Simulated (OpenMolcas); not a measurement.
Si2NH6Cl (SMILES N[SiH]([SiH3])Cl): methods side by side

Si2NH6Cl: 10 atoms, total charge 0, spin state singlet. SMILES: `N[SiH]([SiH3])Cl`. Geometry: relaxed at PBE0-D4/def2-TZVP. This is one conformer, not always the lowest.

Quantity: the HOMO–LUMO gap, in eV. The values are calculated.

```
                              level             kind     program  value (eV)  CPU time
    HF/6-31G* (spherical functions)     Hartree–Fock  OpenMolcas       14.10      13 s
revPBE/6-31G* (spherical functions)              GGA  OpenMolcas        5.78      49 s
 M06-L/6-31G* (spherical functions)         meta-GGA  OpenMolcas        6.45      56 s
  TPSS/6-31G* (spherical functions)         meta-GGA  OpenMolcas        6.01      60 s
 BHLYP/6-31G* (spherical functions)    global hybrid  OpenMolcas       10.06      44 s
M06-2X/6-31G* (spherical functions)  hybrid meta-GGA  OpenMolcas        9.92      53 s
  PBE0/6-31G* (spherical functions)    global hybrid  OpenMolcas        7.97      46 s
 B3LYP/6-31G* (Cartesian functions)    global hybrid  OpenMolcas        7.51      50 s
```

The values span 5.78 to 14.10 eV. Orbital gaps aren't excitation energies; they tend to grow with the share of exact exchange. CPU times are rough (shared hosts).

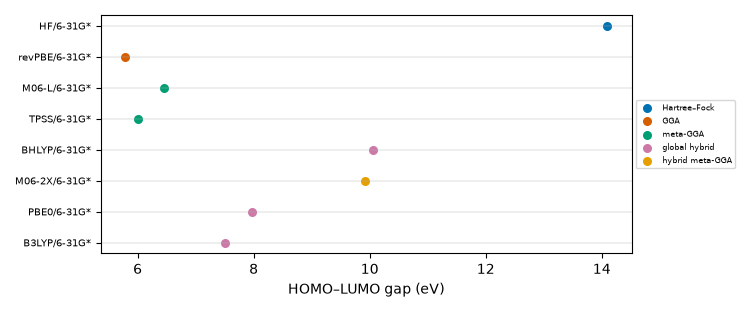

The values of the table, level by level.

Cost: 8 timed runs behind this (inputs of 10 atoms) needed 13 to 60 s of wall time each (median 50 s), on one thread of AMD EPYC 7R43 (Zen 3). Launch command of the longest: `pymolcas mol.inp > mol.log`. The machines were shared, so the times are rough.
